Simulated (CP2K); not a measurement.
# BBrCl2 (bromodichloroborane): GFN0-xTB

Aim: the energy difference between two shapes of BBrCl2 (bromodichloroborane) at GFN0-xTB, from 2 runs. 

Program for the calculation: CP2K 2026.2.

3 further runs of the same task are left out: 1 that didn't finish, 2 set aside as unsound or not needed.

### Step 1. Starting point

BBrCl2 has 4 atoms, charge 0, and is taken as a singlet. As SMILES, `ClB(Cl)Br`. The shape is that of a PBE0-D4/def2-TZVP optimisation.

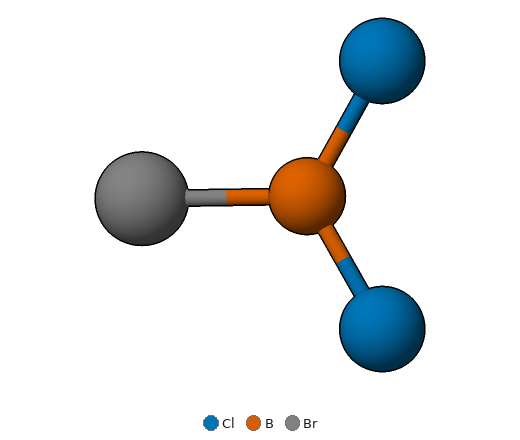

The structure, seen from a chosen angle (chlorine blue, boron orange, bromine grey).

### Step 2. A single-point energy at GFN0-xTB

The input, gas.inp:

```
&GLOBAL
  PROJECT gas
  RUN_TYPE ENERGY
  PRINT_LEVEL MEDIUM
&END

&FORCE_EVAL
  METHOD QS
  &DFT
    &QS
      METHOD XTB
      EPS_DEFAULT 1.0E-10
      &XTB
        GFN_TYPE 0
        CHECK_ATOMIC_CHARGES F
      &END
    &END
    &POISSON
      PERIODIC NONE
      POISSON_SOLVER ANALYTIC
    &END
    &SCF
      SCF_GUESS ATOMIC
      EPS_SCF 1.0E-06
      MAX_SCF 150
      ADDED_MOS 8
      &DIAGONALIZATION
        ALGORITHM STANDARD
      &END
      &MIXING
        METHOD DIRECT_P_MIXING
        ALPHA 0.4
      &END
      &SMEAR ON
        METHOD FERMI_DIRAC
        ELECTRONIC_TEMPERATURE [K] 300
      &END
    &END
    &PRINT
      &MOMENTS
        PERIODIC F
        REFERENCE COM
        MAX_MOMENT 1
      &END
      &MO ON
        ENERGIES T
        OCCUPATION_NUMBERS T
        NDIGITS 6
        &EACH
          QS_SCF 0
        &END
        ADD_LAST NUMERIC
      &END
      &HIRSHFELD OFF
      &END
    &END
  &END
  &SUBSYS
    &CELL
      ABC 11.6 12.7 12.7
      PERIODIC NONE
    &END
    &COORD
      SCALED T
      Cl   0.56854310   0.57953150   0.60623622
      B    0.52156897   0.52409055   0.48901575
      Cl   0.55666379   0.39487008   0.45848819
      Br   0.43145690   0.60512992   0.39376378
    &END
  &END
&END
```

On the command line:

```console
$ OMP_NUM_THREADS=1 cp2k.psmp gas.inp > gas.out
```

The log of the run:

```text
CP2K| version string:                                       CP2K version 2026.2
[...]
 GLOBAL| Method name                                                        CP2K
[...]
 GLOBAL| Run type                                                         ENERGY
[...]
                             - Atoms:                                          4
[...]
                             - Spherical basis functions:                     31
[...]
 Number of electrons:                                                         24
[...]
  Fermi energy:                                                -0.26939802003261
[...]
 TB_DIPOLE| Moment [Debye]          0.12575049      -0.12388560       0.14731358
 TB_DIPOLE| Derivative [a.u.]       0.00000000       0.00000000       0.00000000
[...]
 ENERGY| Total FORCE_EVAL ( QS ) energy [hartree]            -13.638987513847020
[...]
```

Wall time 0.22 s (1 thread of Arm Neoverse V2, shared host).

### Step 3. The distorted shape at the same level

The input, run.inp:

```
&GLOBAL
   PROJECT_NAME run
   RUN_TYPE ENERGY
   PRINT_LEVEL MEDIUM
&END GLOBAL

&FORCE_EVAL
   METHOD Quickstep
   &DFT
      &QS
         METHOD XTB
         EPS_DEFAULT 1.0E-10
         &XTB
            GFN_TYPE 0
            CHECK_ATOMIC_CHARGES F
         &END XTB
      &END QS
      &POISSON
         PERIODIC NONE
         POISSON_SOLVER ANALYTIC
      &END POISSON
      &SCF
         SCF_GUESS ATOMIC
         EPS_SCF 1.0E-06
         MAX_SCF 150
         ADDED_MOS 8
         &DIAGONALIZATION
            ALGORITHM STANDARD
         &END DIAGONALIZATION
         &MIXING
            METHOD DIRECT_P_MIXING
            ALPHA 0.4
         &END MIXING
         &SMEAR ON
            METHOD FERMI_DIRAC
            ELECTRONIC_TEMPERATURE [K] 300
         &END SMEAR
      &END SCF
      &PRINT
         &MOMENTS
            PERIODIC F
            REFERENCE COM
            MAX_MOMENT 1
         &END MOMENTS
         &MO ON
            ENERGIES T
            OCCUPATION_NUMBERS T
            NDIGITS 6
            &EACH
               QS_SCF 0
            &END EACH
            ADD_LAST NUMERIC
         &END MO
         &HIRSHFELD OFF
         &END HIRSHFELD
      &END PRINT
   &END DFT
   &SUBSYS
      &CELL
         ABC 11.8 12.8 12.7
         PERIODIC NONE
      &END CELL
      &COORD
         SCALED T
         Cl   0.57485436   0.57493957   0.60752689
         B    0.52692072   0.52423551   0.48978382
         Cl   0.56036309   0.39201027   0.45882791
         Br   0.42514564   0.60798973   0.39247311
      &END COORD
   &END SUBSYS
&END FORCE_EVAL
```

On the command line:

```console
$ OMP_NUM_THREADS=1 cp2k.psmp -i run.inp -o run.out
```

The log of the run:

```text
CP2K| version string:                                       CP2K version 2026.2
[...]
 GLOBAL| Method name                                                        CP2K
[...]
 GLOBAL| Run type                                                         ENERGY
[...]
                             - Atoms:                                          4
[...]
                             - Spherical basis functions:                     31
[...]
 Number of electrons:                                                         24
[...]
  Fermi energy:                                                -0.27453111502720
[...]
 TB_DIPOLE| Moment [Debye]          0.85508895      -0.11132776       0.88040186
 TB_DIPOLE| Derivative [a.u.]       0.00000000       0.00000000       0.00000000
[...]
 ENERGY| Total FORCE_EVAL ( QS ) energy [hartree]            -13.635385007840343
[...]
```

It took 0.2 s on 1 thread of Arm Neoverse V2, shared host.

### Step 4. Outcome

At GFN0-xTB:

| quantity | value |
| --- | --- |
| first shape: total energy | -13.63899 Eh |
| first shape: dipole moment (from atomic charges alone) | 0.23 D |
| first shape: HOMO energy | -11.47 eV |
| first shape: LUMO energy | -6.43 eV |
| first shape: HOMO–LUMO gap | 5.04 eV |
| first shape: dispersion energy | -3.17 kJ/mol |
| distorted shape: total energy | -13.63539 Eh |
| distorted shape: dipole moment (from atomic charges alone) | 1.23 D |
| distorted shape: HOMO energy | -11.53 eV |
| distorted shape: LUMO energy | -6.57 eV |
| distorted shape: HOMO–LUMO gap | 4.96 eV |
| distorted shape: dispersion energy | -3.16 kJ/mol |
| energy change with the atoms displaced | 0.098 eV |

In words: With the atoms displaced the energy rises by 0.10 eV (2.3 kcal/mol). The first shape isn't relaxed at this level, so the change isn't measured from a minimum. The dipole (first shape) comes from point charges on the atoms alone, without atomic dipoles, so it is partial. The dipole (distorted shape) comes from point charges on the atoms alone, without atomic dipoles, so it is partial.
